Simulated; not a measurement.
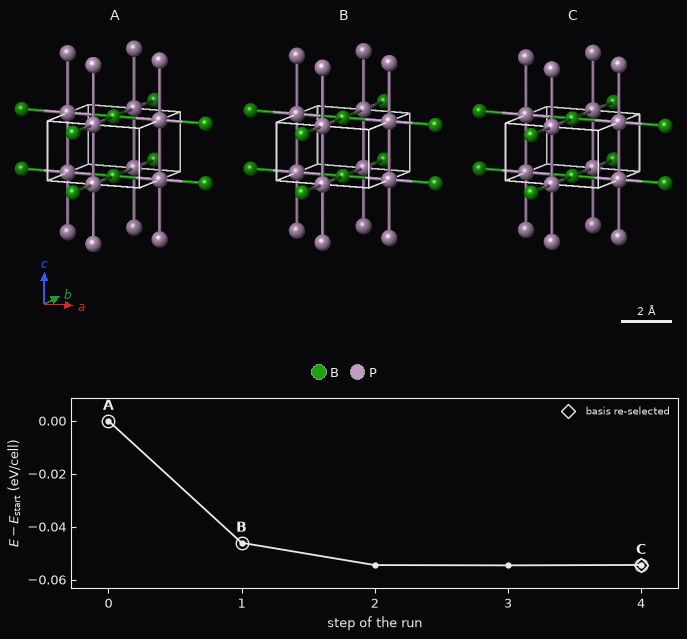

Frames of a relaxation of a crystal of BP2 (a generated structure, set up in P4/mmm) (coarse preliminary run), marked on the history of the run. A ball-and-stick model of the cell of the calculation, seen slightly off an axis.

These are results of DFT PBE, scalar-relativistic, plane waves, PAW, not measurements.

Input file:
```yaml
crystal:
  lattice:
    - [4.0326263106, 0.0, 0.0]
    - [0.0, 4.0326263106, 0.0]
    - [0.0, 0.0, 2.4323009823]
  atoms:
    - { symbol: B, position: [0.5, 0.5, 0.0] }
    - { symbol: P, position: [0.0, 0.5, 0.0] }
    - { symbol: P, position: [0.5, 0.0, 0.0] }
basis:
  ecutwfc: 420
kpoints:
  mp_grid: { grid: [4, 4, 8] }
hamiltonian:
  xc: pbe
scf:
  occupations: { method: gaussian, width: 0.1 }
  lower_state_search: "off"
output:
  forces: true
  stress: true
  eigenvalues: true
relax:
  adjacent_minimum: "off"
  f_tol: 0.04
  max_steps: 70
  cell: { stress_tol: 0.4 }
```

Run as
```bash
dft run input.yaml --threads 1 --pin off --max-ram 2048MiB --backend cpu --events-out ev --progress --plain --runs-dir out
```

What happens along the run?

The energy falls by 54.5 meV per cell of the calculation in 3 accepted moves (4 points after the start). All forces vanish by symmetry, so only the cell relaxes. Pressure: −0.73 GPa at the start and 0.05 GPa at the end. At 1 point the geometry stayed and the basis and grid were re-selected for the new cell (energy shift of 0.1 meV per cell of the calculation at most each time). The atoms keep their places relative to the cell (all moves are under 0.005 Å). The drawn cell changes as follows: a = b 4.033 → 4.076 Å (+1.1 %), c 2.432 → 2.344 Å (−3.6 %); the volume changes by −1.6 %. Near-neighbour distances that change, for instance: P2–P2 2.432 → 2.344 Å, B1–P2 2.016 → 2.038 Å. The space group stays P4/mmm (No. 123). Energy changes below include the shifts from bases selected anew. From step 0 to 1: volume −1.1 %, energy −46.1 meV per cell of the calculation. From step 1 to 4: volume −0.4 %, energy −8.4 meV per cell of the calculation.

```
step  E − E(0), meV/atom  pressure, GPa  volume, Å³/atom                      note
   0                0.00          -0.73           13.185                          
   1              -15.35          -0.16           13.033                          
   2              -18.16           0.37           12.940                          
   3              -18.20           0.06           12.978                          
   4              -18.15           0.05           12.978  same geometry, new basis
```

Limits of the set-up: the k-point mesh may be coarse for a cell with partly filled bands.

Timing: the PBE cell relaxation behind this (3 atoms in its input) took 5.1 s on one thread of Arm Neoverse V2, with a peak memory of 0.28 GiB. The host was shared, so the time is rough. The program was a development build.
